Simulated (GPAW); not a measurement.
# Ballistic transport through a Li chain with one Ag atom in line, from relaxation to T(E)

Aim: the conductance of a Li chain with one Ag atom in line after relaxation, and whether geometry, basis or functional moves it most.

Program: GPAW 26.7.0. Level of theory: GPAW LCAO, PAW setups; relaxation of the junction within the symmetry of its start, lead ends held, in the first sound run; inputs show where later runs differ. Results are calculated unless marked as measured.

## Step 1: Starting point

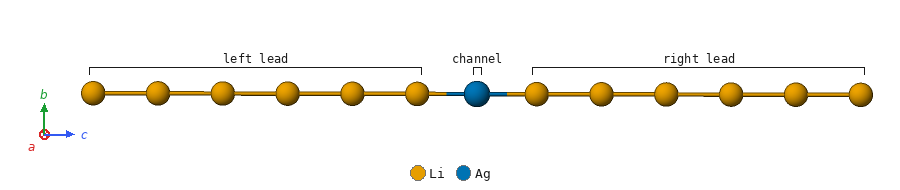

The starting structure, seen from the side, with the c axis across the page (lithium orange, silver blue).

The cell holds 13 atoms: 12 Li and 1 Ag. Cell: a = 9.000 Å, b = 9.000 Å, c = 37.889 Å, α = 90.0°, β = 90.0°, γ = 90.0°. Regions: left lead, 6 atoms (6 Li); channel, 1 atom (1 Ag); right lead, 6 atoms (6 Li). Vacuum lies along a and b. The structure is stacked along c, and the current runs across the ab planes.

## Step 2: Relaxing the atoms

Transmission follows bond lengths closely, so the atoms between the held lead ends are relaxed first, within whatever symmetry the start has.

File run.py:

```python
import json
from ase import Atoms
from ase.constraints import FixAtoms
from ase.optimize import BFGS
from gpaw import GPAW, FermiDirac

device = Atoms(
    ['Li', 'Li', 'Li', 'Li', 'Li', 'Li', 'Ag', 'Li', 'Li', 'Li', 'Li', 'Li', 'Li'],
    positions=[
        [4.50000, 4.50000, 1.47500],
        [4.50000, 4.50000, 4.42500],
        [4.50000, 4.50000, 7.37500],
        [4.50000, 4.50000, 10.32500],
        [4.50000, 4.50000, 13.27500],
        [4.50000, 4.50000, 16.22500],
        [4.50000, 4.50000, 18.94450],
        [4.50000, 4.50000, 21.66400],
        [4.50000, 4.50000, 24.61400],
        [4.50000, 4.50000, 27.56400],
        [4.50000, 4.50000, 30.51400],
        [4.50000, 4.50000, 33.46400],
        [4.50000, 4.50000, 36.41400]],
    cell=[[9.0, 0.0, 0.0], [0.0, 9.0, 0.0], [0.0, 0.0, 37.889]],
    pbc=True)

device.set_constraint(FixAtoms([0, 1, 2, 3, 4, 8, 9, 10, 11, 12]))
device.calc = GPAW(mode='lcao', basis='dzp', xc='PBE', h=0.18,
                   kpts={'size': (1, 1, 2), 'gamma': True},
                   symmetry={'tolerance': 1e-3, 'extra_ids': [1, 1, 1, 1, 1, 0, 0, 0, 1, 1, 1, 1, 1]},
                   occupations=FermiDirac(0.1), maxiter=250,
                   mixer=dict(beta=0.1, nmaxold=8, weight=100.0),
                   convergence=dict(density=0.0001), txt='relax.txt')
path = []
opt = BFGS(device, maxstep=0.15)
opt.attach(lambda: path.append((device.get_potential_energy(), device.positions.tolist(), device.get_forces().tolist())))
relaxed = bool(opt.run(fmax=0.05, steps=50))
json.dump(dict(relaxed=relaxed, path=path, positions=device.positions.tolist(), moments=device.get_magnetic_moments().tolist(),
               forces=device.get_forces(apply_constraint=False).tolist()), open('result.json', 'w'))
```

Command:

```
> OMP_NUM_THREADS=1 OPENBLAS_NUM_THREADS=1 python run.py
```

The program printed:

```text
Step          Energy          fmax
BFGS:    0      -10.979150        0.401925
BFGS:    1      -10.983710        0.391647
BFGS:    2      -11.054874        0.075588
BFGS:    3      -11.057002        0.018616
```

Elapsed: 96 s, on 1 thread of Arm Neoverse V2, shared host; peak memory 1.5 GiB.

The steps of the relaxation:

| step | energy less that of the first step (eV) | largest force (eV/Å) |
| --- | --- | --- |
| 1 | 0.0000 | 0.4019 |
| 2 | -0.0045 | 0.3916 |
| 3 | -0.0748 | 0.0756 |
| 4 | -0.0767 | 0.0186 |

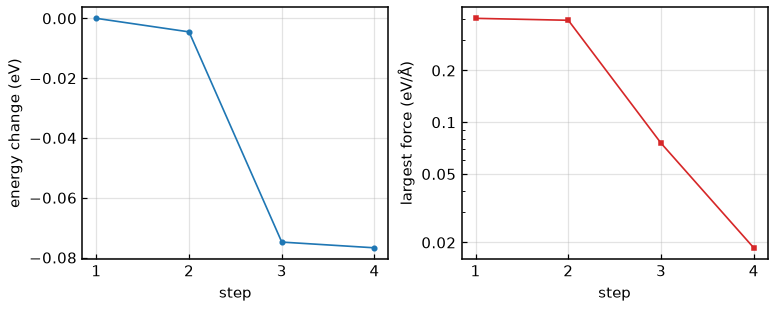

Energy and largest force along the relaxation.

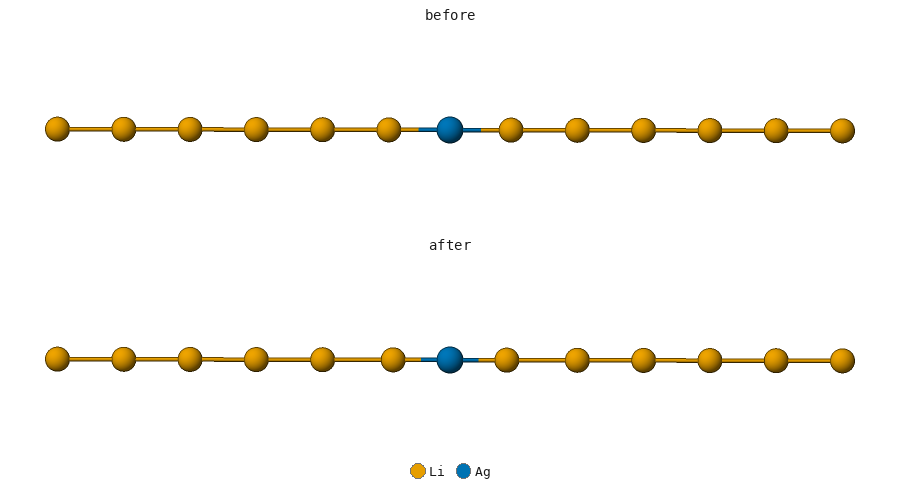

Before and after, at one scale.

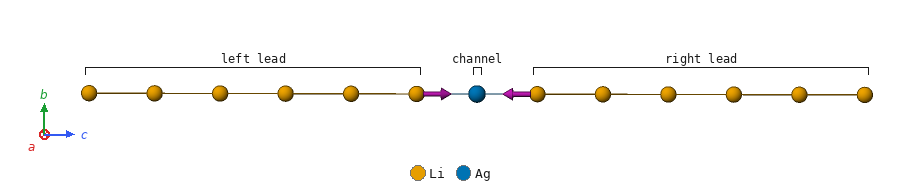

Displacements in the relaxation, exaggerated; the longest in the cell stands for 0.19 Å.

The atoms that moved most (Å):

| atom | dx | dy | dz | length |
| --- | --- | --- | --- | --- |
| Li8 | 0.000 | 0.000 | -0.192 | 0.192 |
| Li6 | 0.000 | 0.000 | 0.192 | 0.192 |

The relaxation lowered the energy of the cell by 0.0767 eV (energies extrapolated to zero smearing; the optimiser's log prints free energies). The largest force left on a free atom is 0.019 eV/Å.

## Step 3: Double-zeta polarised basis

Localised orbitals split the wire into layers that couple to their neighbours alone, which is what the Green's function method needs; double zeta with polarisation is the usual level for numbers.

This step: GPAW LCAO, PAW setups; Landauer transmission from Green's functions with principal layers (ASE), zero bias (GPAW 26.7.0).

File run.py:

```python
import json
import numpy as np
from ase import Atoms
from ase.transport.calculators import TransportCalculator
from gpaw import GPAW, FermiDirac
from gpaw.lcao.tools import get_lcao_hamiltonian
from scipy.linalg import eigh

# The junction with lead layers at both ends, along the third cell vector
device = Atoms(
    ['Li', 'Li', 'Li', 'Li', 'Li', 'Li', 'Ag', 'Li', 'Li', 'Li', 'Li', 'Li', 'Li'],
    positions=[
        [4.50000, 4.50000, 1.47500],
        [4.50000, 4.50000, 4.42500],
        [4.50000, 4.50000, 7.37500],
        [4.50000, 4.50000, 10.32500],
        [4.50000, 4.50000, 13.27500],
        [4.50000, 4.50000, 16.41662],
        [4.50000, 4.50000, 18.94450],
        [4.50000, 4.50000, 21.47238],
        [4.50000, 4.50000, 24.61400],
        [4.50000, 4.50000, 27.56400],
        [4.50000, 4.50000, 30.51400],
        [4.50000, 4.50000, 33.46400],
        [4.50000, 4.50000, 36.41400]],
    cell=[[9.0, 0.0, 0.0], [0.0, 9.0, 0.0], [0.0, 0.0, 37.889]],
    pbc=True)

# One principal layer of the lead: the first 3 atoms of the device
lead = Atoms(
    ['Li', 'Li', 'Li'],
    positions=[
        [4.50000, 4.50000, 1.47500],
        [4.50000, 4.50000, 4.42500],
        [4.50000, 4.50000, 7.37500]],
    cell=[[9.0, 0.0, 0.0], [0.0, 9.0, 0.0], [0.0, 0.0, 8.85]],
    pbc=True)

settings = dict(mode='lcao', basis='dzp', xc='PBE', h=0.2,
                occupations=FermiDirac(0.1), maxiter=250,
                mixer=dict(beta=0.1, nmaxold=8, weight=100.0),
                convergence=dict(density=0.0001))
energies = np.arange(-2, 2 + 1e-9, 0.025)
eta = 0.0001
n1, n2 = 1, 1
# k and -k transmit alike, so half of the mesh across the current serves
mesh = [(i, j) for i in range(n1) for j in range(n2) if (i, j) <= (-i % n1, -j % n2)]
weights = np.array([1 if (i, j) == (-i % n1, -j % n2) else 2 for i, j in mesh]) / (n1 * n2)


def ground_state(atoms, size, txt):
    atoms.calc = GPAW(kpts={'size': size, 'gamma': True}, symmetry={'tolerance': 1e-3}, txt=txt, **settings)
    atoms.get_potential_energy()
    return atoms.calc.get_fermi_level()


def blocks(atoms, fermi, points, nz, cells):
    """H - E_F S and S between cell 0 and the cells above it, at each point across the current."""
    kz = np.arange(nz) / nz
    calc = atoms.calc.fixed_density(kpts=[(*k, z) for k in points for z in kz], symmetry='off', txt=None)
    H, S = get_lcao_hamiltonian(calc)
    H = (H - fermi * S).reshape(len(H), len(points), nz, *S.shape[1:])
    S = S.reshape(H.shape[1:])
    phases = [np.exp(-2j * np.pi * kz * R) / nz for R in cells]
    return [(np.einsum('skzij,z->ksij', H, p), np.einsum('kzij,z->kij', S, p)) for p in phases]


def pair(a, b):
    return np.block([[a, b], [b.T.conj(), a]])


def count_channels(h, s, cells, nk=240):
    """Half the number of times that the lead's bands cross each energy, unfolded to its shortest repeat."""
    b = len(h) // cells
    bands = []
    for k in (np.arange(nk + 1) + 0.5) / nk:
        hk, sk = h[:b, :b].copy(), s[:b, :b].copy()
        for R in range(1, cells):
            phase, block = np.exp(2j * np.pi * k * R), slice(R * b, (R + 1) * b)
            hk += h[:b, block] * phase + (h[:b, block] * phase).T.conj()
            sk += s[:b, block] * phase + (s[:b, block] * phase).T.conj()
        w, u = eigh(sk)
        x = u[:, w > 1e-5] / w[w > 1e-5]**0.5  # drop near-dependent combinations
        bands.append(np.r_[eigh(x.T.conj() @ hk @ x, eigvals_only=True), [1e9] * (w <= 1e-5).sum()])
    below = np.array(bands)[:, :, None] < energies
    return (below[1:] != below[:-1]).sum((0, 1)) / 2


fermi_lead = ground_state(lead, (1, 1, 13), 'lead.txt')
fermi_device = ground_state(device, (1, 1, 2), 'device.txt')
T, channels, eigen, tail, misfit, shifts = [], [], [], 0.0, 0.0, []
for first in range(0, len(mesh), 657):
    points = [(i / n1, j / n2) for i, j in mesh[first:first + 657]]
    (H0k, S0k), (H1k, S1k), (H2k, _) = blocks(lead, fermi_lead, points, 5, range(3))
    [(Hk, Sk)] = blocks(device, fermi_device, points, 2, [0])
    tail = max(tail, abs(H2k).max())
    for H0, S0, H1, S1, H, S in zip(H0k, S0k, H1k, S1k, Hk, Sk):
        n = len(S0)
        # Shift the lead onto the potential of the device's first layer
        shift = ((H[:, 0, 0] - H0[:, 0, 0]) / S0[0, 0]).real.mean()
        shifts.append(shift)
        misfit = max(misfit, abs(H[:, :n, :n] - H0 - shift * S0).max())
        Tk, Ck, Ek = [], [], []
        for s in range(len(H)):
            t = s % len(H0)  # a lead without moments serves both spins
            h1, s1 = pair(H0[t] + shift * S0, H1[t] + shift * S1), pair(S0, S1)
            leads = dict(h1=h1, s1=s1, energies=energies, eta=eta, eta1=eta, eta2=eta)
            calc = TransportCalculator(h=H[s], s=S, eigenchannels=3, **leads)
            Tk.append(calc.get_transmission())
            Ek.append(np.sort(calc.eigenchannels_ne, axis=0)[::-1])
            Ck.append(count_channels(h1, s1, 6))
        T.append(Tk)
        channels.append(Ck)
        eigen.append(Ek)
T, channels = np.array(T), np.array(channels)
mean, open_channels = np.einsum('kse,k->se', T, weights), np.einsum('kse,k->se', channels, weights)

print(f'basis functions: device {len(S)}, principal layer {n}')
print(f'Fermi level: lead {fermi_lead:.4f} eV, device {fermi_device:.4f} eV; lead shifted by {np.mean(shifts):.4f} eV')
print(f'largest coupling past the next layer {tail:.2e} eV, largest misfit of the first layer {misfit:.3f} eV')
print('  E-E_F (eV)   ' + 'T (one spin)  channels')
for e, t, c in zip(energies, mean.T, open_channels.T):
    print(f'{e:10.3f}  ', *[f'{x:11.4e}' for x in t], *[f'{x:9.4f}' for x in c])

kT = 8.617333e-5 * 300
fine = np.linspace(energies[0], energies[-1], 4001)
both = np.exp(np.interp(fine, energies, np.log(np.maximum(mean.sum(0) * 2 / len(mean), 1e-30))))
fermi = lambda mu: 1 / (1 + np.exp(np.clip((fine - mu) / kT, -200, 200)))
slope = fermi(0) * (1 - fermi(0)) / kT
G = np.trapezoid(both * slope, fine) / 2
seebeck = -np.trapezoid(both * slope * fine, fine) / (2 * G * 300) * 1e6
print(f'conductance at 300 K: {G:.5g} G0 a cell; thermopower {seebeck:.4g} uV/K')
bias = [0.1, 0.2, 0.5, 1.0, 1.5, 2.0]
current = [38.74 * np.trapezoid(both * (fermi(V / 2) - fermi(-V / 2)), fine) for V in bias]
for V, I in zip(bias, current):
    print(f'current from the zero-bias T(E) at {V} V: {I:.5g} uA')
zero = abs(energies).argmin()
json.dump(dict(energies=energies.tolist(), T=mean.tolist(), channels=open_channels.tolist(), G=G, seebeck=seebeck,
               bias=bias, current=current, tail=tail, misfit=misfit, shift=np.mean(shifts), n_device=len(S), n_lead=n,
               fermi=[fermi_lead, fermi_device], energy=device.get_potential_energy(),
               moments=device.get_magnetic_moments().tolist(), mesh=mesh, weights=weights.tolist(),
               T_k=T[:, :, zero].tolist(), eigen=np.array(eigen[0]).tolist()), open('result.json', 'w'))
```

The program printed:

```text
basis functions: device 87, principal layer 15
Fermi level: lead -2.7382 eV, device -2.7216 eV; lead shifted by 0.0003 eV
largest coupling past the next layer 1.28e-08 eV, largest misfit of the first layer 0.014 eV
  E-E_F (eV)   T (one spin)  channels
    -2.000    5.0607e-17    0.0000
    -1.975    5.0080e-17    0.0000
    -1.950    4.9549e-17    0.0000
    -1.925    4.9012e-17    0.0000
    -1.900    4.8470e-17    0.0000
    -1.875    4.7922e-17    0.0000
    -1.850    4.7369e-17    0.0000
    -1.825    4.6809e-17    0.0000
    -1.800    4.6242e-17    0.0000
    -1.775    4.5668e-17    0.0000
    -1.750    4.5086e-17    0.0000
    -1.725    4.4495e-17    0.0000
    -1.700    4.3893e-17    0.0000
    -1.675    4.3278e-17    0.0000
    -1.650    4.2649e-17    0.0000
    -1.625    4.2002e-17    0.0000
[...]
1.825    8.8628e-01    1.0000
     1.850    9.0165e-01    1.0000
     1.875    9.1688e-01    1.0000
     1.900    9.3179e-01    1.0000
     1.925    9.4616e-01    1.0000
     1.950    9.5968e-01    1.0000
     1.975    9.7201e-01    1.0000
     2.000    9.8269e-01    1.0000
conductance at 300 K: 0.44191 G0 a cell; thermopower -3.537 uV/K
current from the zero-bias T(E) at 0.1 V: 3.4209 uA
current from the zero-bias T(E) at 0.2 V: 6.8239 uA
current from the zero-bias T(E) at 0.5 V: 16.758 uA
current from the zero-bias T(E) at 1.0 V: 31.717 uA
current from the zero-bias T(E) at 1.5 V: 44.027 uA
current from the zero-bias T(E) at 2.0 V: 55.044 uA
```

Wall time 28 s (1 thread); peak memory 1.1 GiB.

This step gave:

```
conductance                                             : 0.4419 G₀
thermopower                                             : -3.537 μV/K
largest coupling past the next principal layer          : 1.28e-8 eV
largest misfit of the first principal layer             : 0.01381 eV
shift that aligns the lead                              : 2.80e-4 eV
basis functions of the junction                         : 87
basis functions of a principal layer                    : 15
transmission at the Fermi level (one spin)              : 0.4430
open channels of the lead at the Fermi level (one spin) : 1
```

One spin. Table of transmission, zone mean by energy, zero at the Fermi level:

| energy (eV) | transmission, zone mean |
| --- | --- |
| -2.0000 | 0 |
| -1.7500 | 0 |
| -1.5000 | 0 |
| -1.2500 | 0 |
| -1.0000 | 0 |
| -0.7500 | 0.0149 |
| -0.5000 | 0.198 |
| -0.2500 | 0.353 |
| 0.0000 | 0.443 |
| 0.2500 | 0.478 |
| 0.5000 | 0.511 |
| 0.7500 | 0.549 |
| 1.0000 | 0.584 |
| 1.2500 | 0.631 |
| 1.5000 | 0.713 |
| 1.7500 | 0.841 |
| 2.0000 | 0.983 |

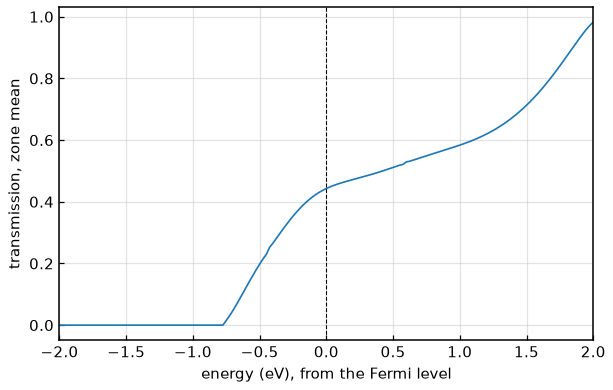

Transmission, zone mean against energy.

Crossings of the lead's bands, unfolded to its shortest repeat. The open channels, zone mean by energy, zero at the Fermi level:

| energy (eV) | open channels, zone mean |
| --- | --- |
| -1.0000 | 0 |
| -0.7500 | 1 |
| -0.5000 | 1 |
| -0.2500 | 1 |
| 0.0000 | 1 |
| 0.2500 | 1 |
| 0.5000 | 1 |
| 0.7500 | 1 |
| 1.0000 | 1 |
| 1.2500 | 1 |
| 1.5000 | 1 |
| 1.7500 | 1 |
| 2.0000 | 1 |

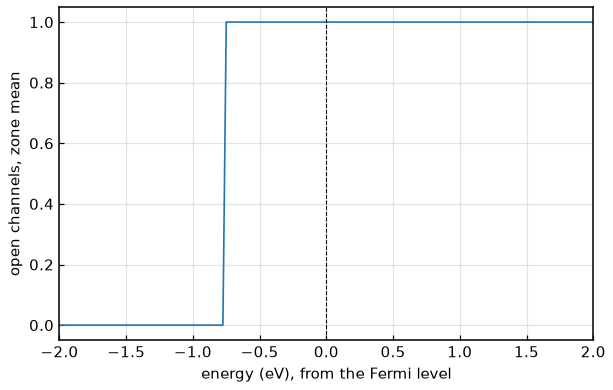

Open channels, zone mean against energy.

Not self-consistent under bias; the bias window is split evenly. Table of current through one cell, from the zero-bias transmission by bias:

| bias (V) | current through one cell, from the zero-bias transmission (μA) |
| --- | --- |
| 0.100 | 3.42 |
| 0.200 | 6.82 |
| 0.500 | 16.8 |
| 1.000 | 31.7 |
| 1.500 | 44.0 |
| 2.000 | 55.0 |

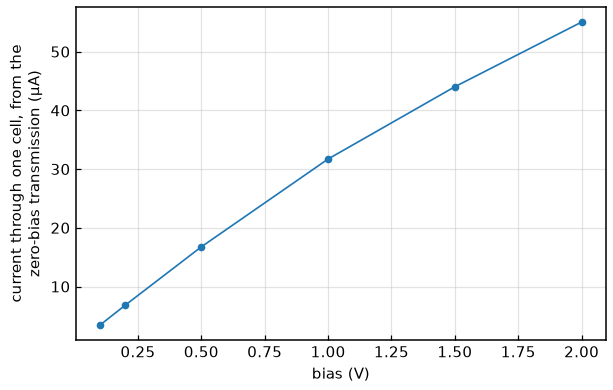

Current through one cell, from the zero-bias transmission against bias.

Table of transmission of the three most open eigenchannels by energy, zero at the Fermi level:

| energy (eV) | channel 1 | channel 2 = channel 3 |
| --- | --- | --- |
| -0.800 | 1.1e-10 | 0 |
| -0.600 | 0.124 | 0 |
| -0.400 | 0.266 | 0 |
| -0.200 | 0.378 | 0 |
| 0.000 | 0.443 | 0 |
| 0.200 | 0.472 | 0 |
| 0.400 | 0.497 | 0 |
| 0.600 | 0.529 | 0 |
| 0.800 | 0.556 | 0 |
| 1.000 | 0.584 | 0 |
| 1.200 | 0.619 | 0 |
| 1.400 | 0.675 | 0 |
| 1.600 | 0.758 | 0 |
| 1.800 | 0.871 | 0 |
| 2.000 | 0.983 | 0 |

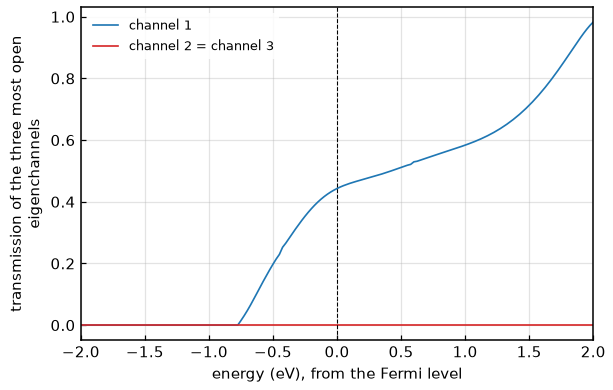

Transmission of the three most open eigenchannels, plotted against energy.

Couplings past the next layer reach 1.3e-8 eV, small enough to drop; the matrix elements of the cell's first layer differ from the bulk lead's by up to 0.014 eV. That layer keeps its own values in the calculation, and only beyond it is the lead taken as perfect. The Fermi levels of lead and junction count from different zeros of potential, one for each periodic cell; with both set to zero, the small remaining shift is what aligns them. By hand: G = 0.4419 × 77.48 μS = 34.2 μS, a resistance of 29.2 kΩ; at 0.1 V a linear junction would pass 3.42 μA, and the integral over the bias window gives 3.42 μA. Mott's formula, S = -(π²/3)(k_B²T/e) d ln T/dE, has the prefactor 7.33 μV/K·eV at 300 K; T = 0.4376 at -0.025 eV and 0.4479 at 0.025 eV give a slope of 0.465 per eV and S = -3.41 μV/K, beside -3.54 μV/K from the thermal integral, which interpolates the same grid.

(Part 1 of 3 ends here.)

[Logs are printed without paths, hosts, clocks, repeated set-up lines and the standing remarks that a program may print on its own settings, such as how far it seeks lower states.]

[Hosts, paths, dates, database ids (printed as entryN), source tags and the programs' standing remarks are cut or masked in the printed files.]
